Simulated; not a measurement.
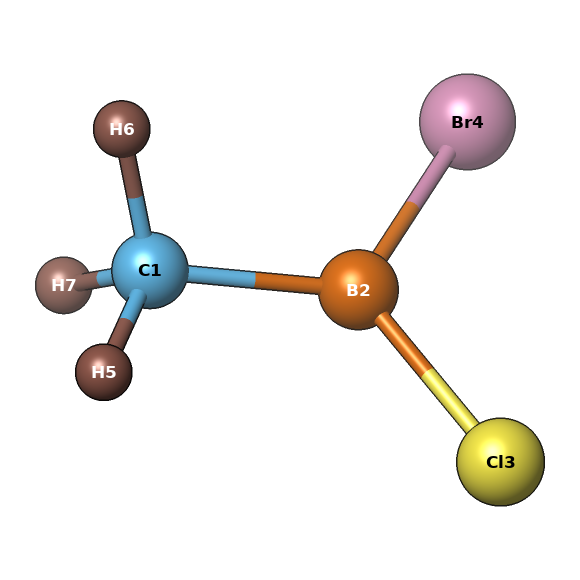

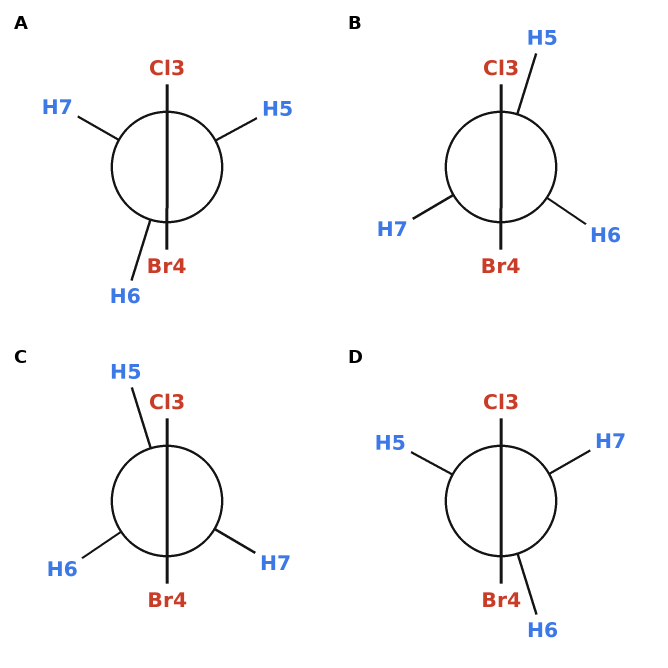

Depth is shown by fading: the farther an atom, the more it takes the colour of the background. Bonds that would overlap in a projection are set slightly apart. The geometry was computed by an optimisation with PBE-D4/def2-SVP. No frequency run is at hand to confirm it as a minimum.

### Which Newman projection shows the view along B2–C1, with B2 in front?

B. The torsion angle Br4–B2–C1–H5 is −179°, antiperiplanar (anti).

Cost: the run behind this (7 atoms in its input) took 5.5 s on 4 threads (processor not recorded). The program was a development build.
